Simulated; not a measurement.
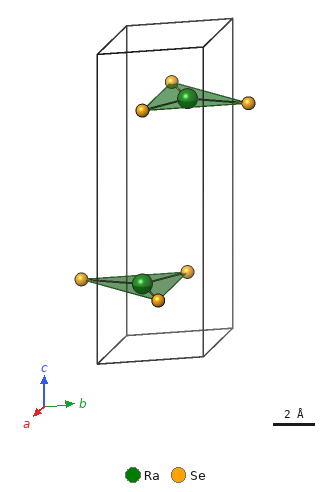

Fig. 1: The structure as given in the input (polyhedral view of the cell of the calculation, with the vacuum cut short, seen slightly off an axis; polyhedra are completed across the faces of the cell).

# Band-structure calculation, with input and output: RaSe

System: RaSe (P6₃/mmc, 4 atoms in the cell).
Method: DFT PBEsol, scalar-relativistic, plane waves, PAW, no spin polarisation.

The structure was built on a prototype by a generator; it need not be a known phase.

Input file:
```yaml
crystal:
  lattice:
    - [5.4163406159, 0.0, 0.0]
    - [-2.708170308, 4.6906885689, 0.0]
    - [0.0, 0.0, 17.8004110602]
  atoms:
    - { symbol: Ra, position: [0.3333333333, 0.6666666667, 0.25] }
    - { symbol: Ra, position: [0.6666666667, 0.3333333333, 0.75] }
    - { symbol: Se, position: [0.3333333333, 0.6666666667, 0.75] }
    - { symbol: Se, position: [0.6666666667, 0.3333333333, 0.25] }
basis:
  ecutwfc: 600
  ecutrho_ratio: 5
kpoints:
  mp_grid: { grid: [6, 6, 2] }
  band_path:
    path:
      - [[0.0, 0.0, 0.0], [0.5, 0.0, 0.0], [0.33333333, 0.33333333, 0.0], [0.0, 0.0, 0.0], [0.0, 0.0, 0.5], [0.5, 0.0, 0.5], [0.33333333, 0.33333333, 0.5], [0.0, 0.0, 0.5]]
      - [[0.5, 0.0, 0.5], [0.5, 0.0, 0.0]]
      - [[0.33333333, 0.33333333, 0.5], [0.33333333, 0.33333333, 0.0]]
    npoints: 14
hamiltonian:
  xc: pbesol
scf:
  occupations: { method: gaussian, width: 0.05 }
  n_extra_bands: 19
output:
  forces: true
  stress: true
  eigenvalues: true
  populations: true
  dos: { projected: true, de: 0.02, nscf_kmesh: { grid: [9, 9, 3] } }
  bader: false
  write_density: true
  write_potential: true
  elf: true
  volumetric_format: npy
```

Run on 4 threads of Arm Neoverse V1, 24 GiB of memory available, shared host.

Launched with:
```bash
dft run input.yaml --threads 4 --pin off --max-ram 4096MiB --backend cpu --events-out ev --progress --plain --runs-dir out
```

What the program printed:
```
scf.n_extra_bands = 19 over 36 filled bands (N_el = 72.0): the run solves 55 bands
Engine: dft, aarch64-unknown-linux-gnu
Pseudopotentials: kind: paw
Pseudopotential: Ra, paw, valence charge 20, recommended cutoff 540 eV (normal), Ra.paw
Pseudopotential: Se, paw, valence charge 16, recommended cutoff 420 eV (normal), Se.paw
Functional definition: PBEsol
  exchange = pbesol_x
  correlation = pbesol_c
Crystal: 4 atoms, lattice volume = 452.244 Å³
Basis set: ecut = 600 eV, 15131 PW (Γ), exchange–correlation on 100×100×320 points (8 copies of the dense FFT grid, shifted against one another)
Bands: 55, of which v1, the nominal top of the filled ones, is band 36 counted from 1 (35 counted from 0)
Symmetry: 24 space group operations
Space group: P63/mmc (ITA 194), of the structure as read, at distance tolerance 7.7e-5 Å
k-points: 14 of 72
Non-local potential: Ra, projectors of the file, l = 0: 3, l = 1: 3, l = 2: 3, l = 3: 3
Non-local potential: Se, projectors of the file, l = 0: 2, l = 1: 2, l = 2: 3, l = 3: 1
PAW form: soft (Blöchl's): semilocal exchange-correlation on the pseudo side does not see the compensation charge
PAW frozen core: Ra, regenerated for the run's functional, and the local potential with it (the file was generated under x = pbe(κ = 0.804, μ = 0.2195149727645171), c = pbe(β = 0.06672455060314922))
PAW frozen core: Se, regenerated for the run's functional, and the local potential with it (the file was generated under x = pbe(κ = 0.804, μ = 0.2195149727645171), c = pbe(β = 0.06672455060314922))
PAW one-centre angular grid: Ra, 590 points (default); XC on 64 Gauss nodes
PAW one-centre angular grid: Se, 590 points (default); XC on 64 Gauss nodes
Initial density: superposition of atomic densities (neutral atoms: chi_scale 0, normalization atom)
Initial wavefunctions: pseudopotential atomic-orbital guess
Functional: x = pbesol(κ = 0.804, μ = 0.12345679012345678), c = pbesol(β = 0.046)
SCF iter   1: F=—  HF=-41227.020732 eV  |F-HF|=—  |Δ(HF+E_count)|=         —  Δρ=2.35e-2  dr2=8.58e0  ethr=3.10e-3  ⟨swp⟩=9.1  Hψ=4203  notcnv=0  defer=40
preconditioner: auto → Resta (q_TF=auto, 2.009 Å⁻¹)  ε∞=1.5  [insulator: Δε(μ)=3.755 eV  Ē_g=12.683 eV  σ=0.050 eV  W_gap=1.00  n_scr=64 (ndim 8)  ℏωp=9.2 eV  f_vac=0.484  D(μ)=0.00/eV (n_scr^D=0)  ε∞_Penn≈1.5]
SCF iter   2: F=—  HF=-41224.252222 eV  |F-HF|=—  |Δ(HF+E_count)|=    2.77e0  Δρ=8.88e-3  dr2=6.74e-1  ethr=3.10e-3  ⟨swp⟩=3.1  Hψ=1290  notcnv=0  defer=174
SCF iter   3: F=—  HF=-41224.120161 eV  |F-HF|=—  |Δ(HF+E_count)|=   1.32e-1  Δρ=3.84e-3  dr2=1.79e-1  ethr=9.36e-4  ⟨swp⟩=2.5  Hψ=1062  notcnv=0  defer=174
SCF iter   4: F=—  HF=-41224.135666 eV  |F-HF|=—  |Δ(HF+E_count)|=   1.55e-2  Δρ=1.05e-3  dr2=9.43e-3  ethr=2.49e-4  ⟨swp⟩=3.0  Hψ=831  notcnv=0  defer=174
SCF iter   5: F=—  HF=-41224.141006 eV  |F-HF|=—  |Δ(HF+E_count)|=   5.34e-3  Δρ=2.57e-4  dr2=5.08e-4  ethr=1.31e-5  ⟨swp⟩=2.0  Hψ=1120  notcnv=0  defer=176
SCF iter   6: F=—  HF=-41224.141729 eV  |F-HF|=—  |Δ(HF+E_count)|=   7.24e-4  Δρ=5.30e-5  dr2=1.69e-5  ethr=7.05e-7  ⟨swp⟩=2.0  Hψ=768  notcnv=0  defer=176
SCF iter   7: F=—  HF=-41224.141719 eV  |F-HF|=—  |Δ(HF+E_count)|=   9.83e-6  Δρ=1.03e-5  dr2=6.09e-7  ethr=2.34e-8  ⟨swp⟩=2.0  Hψ=983  notcnv=0  defer=176
SCF iter   8: F=-41224.141721 eV  HF=-41224.141721 eV  |F-HF|=1.22e-8  |Δ(HF+E_count)|=   1.17e-6  Δρ=2.42e-6  dr2=3.86e-8  ethr=1.39e-10  ⟨swp⟩=23.5  Hψ=7827  notcnv=0
SCF 1 converged in 8 iterations: F = -41224.141721 eV  dr2 = 3.86e-8
  greatest PAW one-centre occupation: 1.000 electrons in one spin orbital (limit 2), on the Se atom at site 3 (counted from 0), in its partial waves of l = 2
NSCF: frozen V_eff on 129 k-points
NSCF: frozen V_eff on 24 k-points
WARN: The output density's exchange-correlation potential varies sharply where the density is thin. Do not read a vacuum level from v_tot or v_xc, or from such a field of the output density. On a cell that repeats whose density bears no net charge and no dipole along the vacuum's axis use v_es (v_loc + v_h of the components); under efield.dipole_correction with no amplitude use v_es + v_field, which holds any external_charges[].barrier, or the levels of the report's work_function block, which leave it out; under a non-zero efield.amplitude the vacuum is tilted and has no level; on a cell that repeats and bears such a dipole with no correction it is tilted too, and efield.dipole_correction with no amplitude gives each side of its ramp a level where efield: is served; in a cell that repeats whose density bears a net charge (total_charge, or a fill off its count) it is curved and has none; of a slab under crystal.periodic whose density bears no net charge use v_es, which has a level on each side, short of where the two are joined; of another it falls or rises all the way out and has none; of a slab beside external_charges read slab_vacuum_level instead, which it has where they leave it neutral. The grid or the basis barely resolves most such structure, and the values can differ between equally converged runs; as a rule a tighter scf.convergence.dr2_threshold does not remove it. Where the density itself ripples (under the LDA too) a higher basis.ecutwfc lessens it. The files hold the spikes' plane waves up to the density's cutoff. Files: v_tot_of_output_density and the like, and their columns of v_z.tsv (output.write_potential); v_xc_of_output_density and the like, and their columns of v_comp_z.tsv (output.write_potential_components). Measured: with its Gaussian average of σ = 0.25 Å subtracted twice, the exchange-correlation potential is over 0.1 eV at 57224 of the grid points where the equally averaged density (valence and model cores) is under 1e-3 e/Å³, and 2.34 eV at the most among them, at an averaged density of 3.5e-5 e/Å³. The input density's (outcome.potential() and, of a run that writes arrays, v_tot and v_xc) is over 0.1 eV, so measured, at 58788 points of its own thin density, 2.51 eV at the most. See output.write_potential in the manual, Limitations
SCF converged after 8 iterations
Free energy (F): -41224.141721 eV
Harris-Foulkes:  -41224.141721 eV  (|F-HF|=1.22e-8)
Internal energy: -41224.141721 eV  (E = F + TS)
E sigma→0 (E₀):  -41224.141721 eV
Fermi energy:    1.031885 eV
--- Per-component energies (eV) ---
  E_band       = -2455.178575
  E_kinetic    = 889.647545
  E_local      = -20121.033193  (includes V_loc(G=0)·N_el)
  E_nonlocal   = -209.905789
  E_hartree    = 8990.979496
  E_xc         = -1395.141656
  E_vxc        = -588.116979  (∫ρ·V_xc dr)
  E_paw        = -26254.989684  (= ΣΔE_a)
  E_vpaw       = -407.734560  (= ΣTr[D̂ρ^β])
  E_aug_tail   = 0.000383  (compensation charges beyond the density's cutoff)
  E_ewald      = -3126.152152
  E_core_change = 2.453330  (= ΣΔE_core)
  E_smearing   = -0.000000  (= −TS)
  E_closure    = -0.000000  (closes the sum)
  Σ components = -41224.141721   (vs F -41224.141721, Δ=0.00e0)
--- Forces (eV/Å), atoms counted from 1 ---
  atom   1  Ra     0.00000000     0.00000000     0.00000000
  atom   2  Ra    -0.00000000    -0.00000000     0.00000000
  atom   3  Se     0.00000000    -0.00000000     0.00000000
  atom   4  Se    -0.00000000     0.00000000     0.00000000
  max |Σ_I F_I| component: 1.57e-16 eV/Å
--- Stress (GPa, compression-positive) ---
        0.002910      -0.000000       0.000000
        0.000000       0.002910       0.000000
        0.000000       0.000000      -0.009236
  P = ⅓ Tr σ = -0.0011 GPa (-0.011 kbar)
--- Band table (eV; the first three rows and the last of 14) ---
  k-point 0: bands = ["-62.9661", "-62.9661", "-62.9447", "-62.9447", "-62.9447", "-62.9447", "-62.8782", "-62.8782", "-62.8782", "-62.8782", "-45.1849", "-45.1849", "-45.1819", "-45.1819", "-45.1819", "-45.1819", "-45.1804", "-45.1804", "-45.1804", "-45.1804", "-28.9960", "-28.9960", "-10.9242", "-10.9242", "-10.6991", "-10.6991", "-10.6991", "-10.6991", "-10.4578", "-10.4578", "-0.8101", "-0.8101", "-0.8101", "-0.8101", "-0.2373", "-0.2202", "1.9542", "2.2347", "3.4830", "3.8716", "4.1725", "4.8438", "4.8438", "4.8537", "4.8537", "4.8798", "5.5225", "7.4358", "7.4358", "7.4553", "7.4553", "7.4601", "7.5029", "7.5029", "7.5461"]
  k-point 1: bands = ["-62.9661", "-62.9661", "-62.9447", "-62.9447", "-62.9447", "-62.9447", "-62.8782", "-62.8782", "-62.8782", "-62.8782", "-45.1849", "-45.1849", "-45.1819", "-45.1819", "-45.1819", "-45.1819", "-45.1804", "-45.1804", "-45.1804", "-45.1804", "-28.9960", "-28.9960", "-10.9242", "-10.9242", "-10.6991", "-10.6991", "-10.6991", "-10.6991", "-10.4578", "-10.4578", "-0.8101", "-0.8101", "-0.8101", "-0.8101", "-0.2289", "-0.2289", "2.0758", "2.0758", "3.7395", "3.7395", "4.3399", "4.3399", "4.8488", "4.8488", "4.8488", "4.8488", "6.4069", "6.4069", "7.4412", "7.4412", "7.4412", "7.4412", "7.5282", "7.5282", "7.5282"]
  k-point 2: bands = ["-62.9661", "-62.9661", "-62.9447", "-62.9447", "-62.9447", "-62.9447", "-62.8782", "-62.8782", "-62.8782", "-62.8782", "-45.1849", "-45.1849", "-45.1819", "-45.1819", "-45.1819", "-45.1819", "-45.1804", "-45.1804", "-45.1804", "-45.1804", "-28.9952", "-28.9952", "-11.1687", "-11.1687", "-10.9198", "-10.9198", "-10.7125", "-10.7125", "-9.9315", "-9.9315", "-0.9203", "-0.9195", "-0.6486", "-0.6486", "-0.2910", "-0.2775", "2.2589", "2.5865", "3.6071", "4.3156", "4.5150", "4.6876", "4.6879", "4.7047", "4.8370", "5.0988", "5.5099", "6.1818", "6.2211", "6.9208", "6.9530", "6.9600", "6.9798", "7.4733", "7.8315"]
  k-point 13: bands = ["-62.9661", "-62.9661", "-62.9447", "-62.9447", "-62.9447", "-62.9447", "-62.8782", "-62.8782", "-62.8782", "-62.8782", "-45.1849", "-45.1849", "-45.1819", "-45.1819", "-45.1819", "-45.1819", "-45.1804", "-45.1804", "-45.1804", "-45.1804", "-28.9923", "-28.9923", "-11.7343", "-11.7343", "-10.9044", "-10.9044", "-10.8101", "-10.8101", "-9.1043", "-9.1043", "-1.0730", "-1.0730", "-0.4501", "-0.4501", "0.1067", "0.1067", "3.2287", "3.2287", "3.4462", "3.4462", "3.6426", "3.6426", "5.0072", "5.0072", "5.5651", "5.5651", "5.8013", "5.8013", "5.9715", "5.9715", "6.4123", "6.4123", "6.7397", "6.7397", "7.4418"]
--- Löwdin populations: 4 sites ---
  site symbol       q [e]
     0     Ra     18.2868
     1     Ra     18.2868
     2     Se     17.4209
     3     Se     17.4209
  spilling = 0.008120 (of n_electrons = 72.000000)
```

File populations.tsv:
```
# site	symbol	l	j	q
# orbitals = lowdin
# n_electrons = 72.000000
# spilling = 0.008120
0	Ra	0_6S	-	1.993542
0	Ra	0_7S	-	0.307690
0	Ra	1_6P	-	5.985643
0	Ra	2_5D	-	9.999904
1	Ra	0_6S	-	1.993542
1	Ra	0_7S	-	0.307690
1	Ra	1_6P	-	5.985643
1	Ra	2_5D	-	9.999904
2	Se	0_4S	-	1.903687
2	Se	1_4P	-	5.517275
2	Se	2_3D	-	9.999949
3	Se	0_4S	-	1.903687
3	Se	1_4P	-	5.517275
3	Se	2_3D	-	9.999949
```

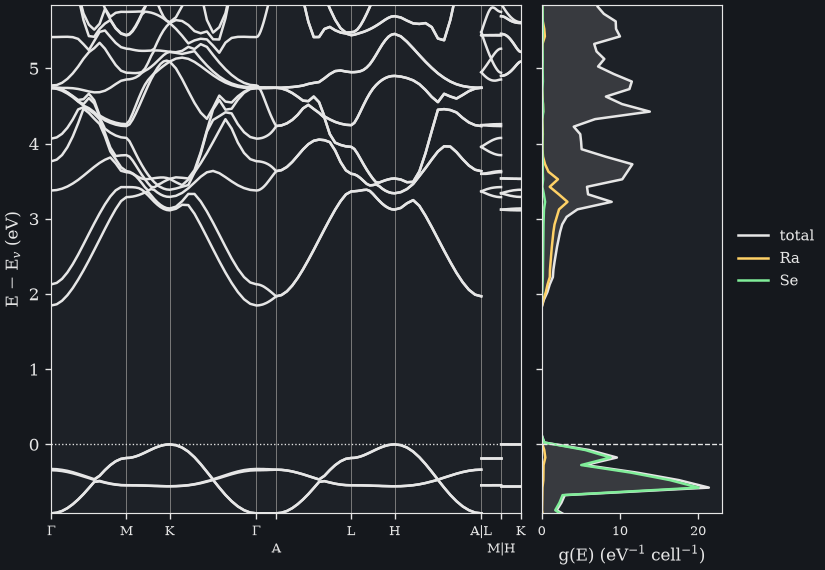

Fig. 2: Band structure along Γ–M–K–Γ–A–L–H–A|L–M|H–K and density of states (projected on Löwdin-orthogonalised atomic shells), with energies from the valence-band top. There is a gap of 1.85 eV on this path, indirect, from K to Γ.

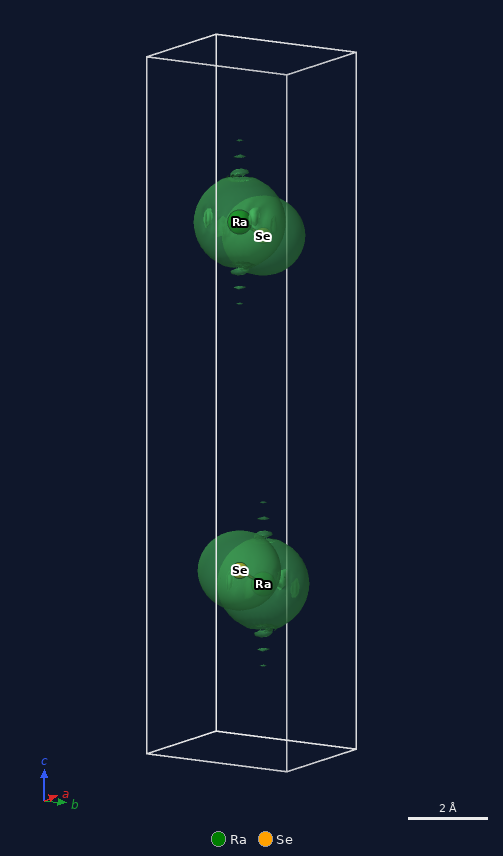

Fig. 3: Isosurface of the valence electron density at 0.5 e/Å³ (green), seen at an oblique angle. Sticks mark near contacts. The outline is the cell set on symmetry axes. At this value the density breaks into separate islands; it holds about 80 % of the electrons treated as valence (semicore included). It is pinched off along the Ra–Se (3.13 Å) contacts. On the grid the lowest density along these lines, outside the cores, is 0.22 e/Å³ (Ra–Se, 3.13 Å). The fields are those of the smooth PAW valence density.

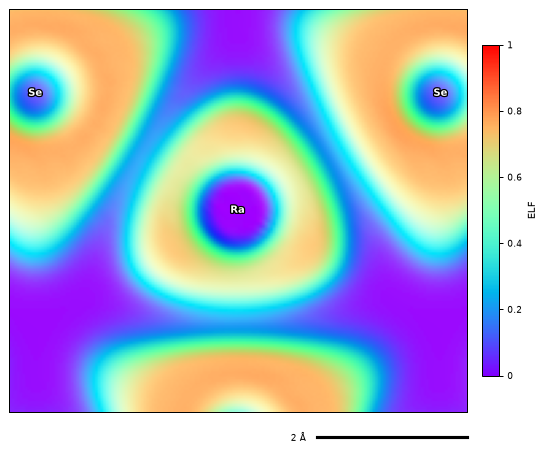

Fig. 4: Electron localisation function on the (001) plane of the conventional cell. The section cuts through Ra and Se sites. Ra–Se (3.13 Å): the ELF peaks at about 0.80 in the valence shell of Se, 0.9 Å from its nucleus, and drops to about 0.20 between the two atoms. The strong features right at Ra lie inside the PAW spheres (semicore, d or f shells) and say nothing about bonding.

Summary:

| quantity | value |
| --- | --- |
| outcome | converged |
| space group (tolerance 0.01 Å) | P6₃/mmc (194) |
| electrons treated | 72 |
| free energy | −41224.1417 eV |
| Fermi energy | 1.032 eV |
| gap on the k-point mesh | 1.85 eV |
| gap on the band path | 1.85 eV |
| pressure | 0.00 GPa |
| largest force (length of the vector) | under 0.001 eV/Å |
| wall time | 56 s (CPU time 3.7 min) |
| peak memory | 2.7 GiB |

Warnings of the run: the exchange-correlation potential is rough where the density is thin. Spin–orbit coupling is left out, which matters for Ra.
